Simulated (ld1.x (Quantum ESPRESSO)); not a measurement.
Input of ld1.x (Quantum ESPRESSO) 7.5:

```
 &input
   title='Re', zed=75., rel=1, dft='PBE', iswitch=3,
   config='[Xe] 4f14 5d5.5 6s1.5 6p0',
   nld=3, rlderiv=2.70, eminld=-5.0, emaxld=5.0, deld=0.02
 /
 &inputp
   pseudotype=3, lpaw=.true., tm=.true., lloc=-1, rcloc=2.05,
   nlcc=.false.,
   which_augfun='PSQ', rmatch_augfun_nc=.true.,
   file_pseudopw='Re.UPF', file_wfcaegen='ae.wfc', file_wfcncgen='nc.wfc', file_beta='beta', file_chi='chi', file_wfcusgen='us.wfc'
 /
6
6S  1  0   1.50   0.00  2.30  2.50  0.0
6S  1  0   0.00  -0.05  2.30  2.50  0.0
5P  2  1   6.00   0.00  1.80  1.95  0.0
6P  3  1   0.00   0.00  1.80  1.95  0.0
5D  3  2   5.50   0.00  1.95  2.50  0.0
5D  3  2   0.00   5.05  1.95  2.50  0.0
 &test
   configts(1)='5p6 5d5.5 6s1.5 6p0'
 /
```

Launched with:
```bash
ld1.x < Re.in > Re.out
```

Functional and relativity: PBE, scalar-relativistic.

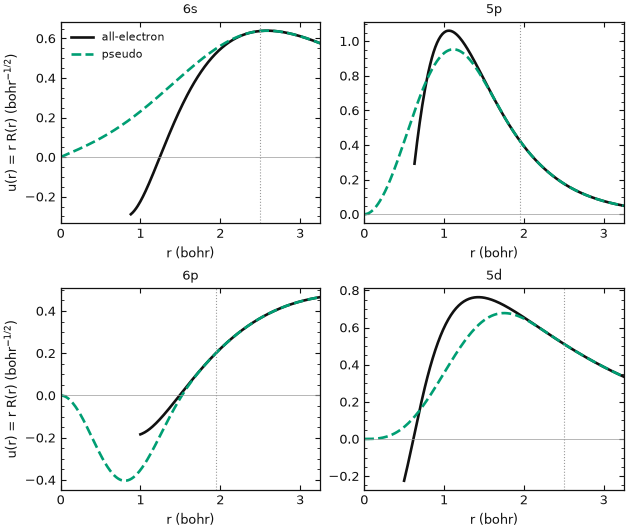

All-electron valence functions (solid) with their pseudo partners (dashed). Dotted lines mark the matching radii. The all-electron curves start outside the innermost oscillations, which aren't drawn.

Pseudo-waves: 6s has no node; 5p has no node; 6p has a node at about 1.5 bohr; 5d has no node. A node in 6p is allowed, since a lower shell of the same l is also in the valence.

* Cutoffs needed: 25 Ry and 40 Ry (the cutoffs, on a coarse ladder, from which the occupation-weighted sum of valence levels, in a spherical-Bessel basis at the reference potential, stays within 10 and 1 mRy of its value at 400 Ry)
* Ghost test: ghost state below the valence levels: s at -24.7 eV (spherical-Bessel basis up to 400 Ry, 20 bohr box)
* Largest excitation error: +5.0 meV (all-electron minus pseudo) for 5p6 5d5 6s0 6p2, out of 7 test configurations
* Lowest eigenvalue of the overlap operator: 0.074 (p channel)
* Density cutoff estimated by the generator: 109 Ry

Run time: the run behind this took 2.4 s on one thread (processor not recorded).
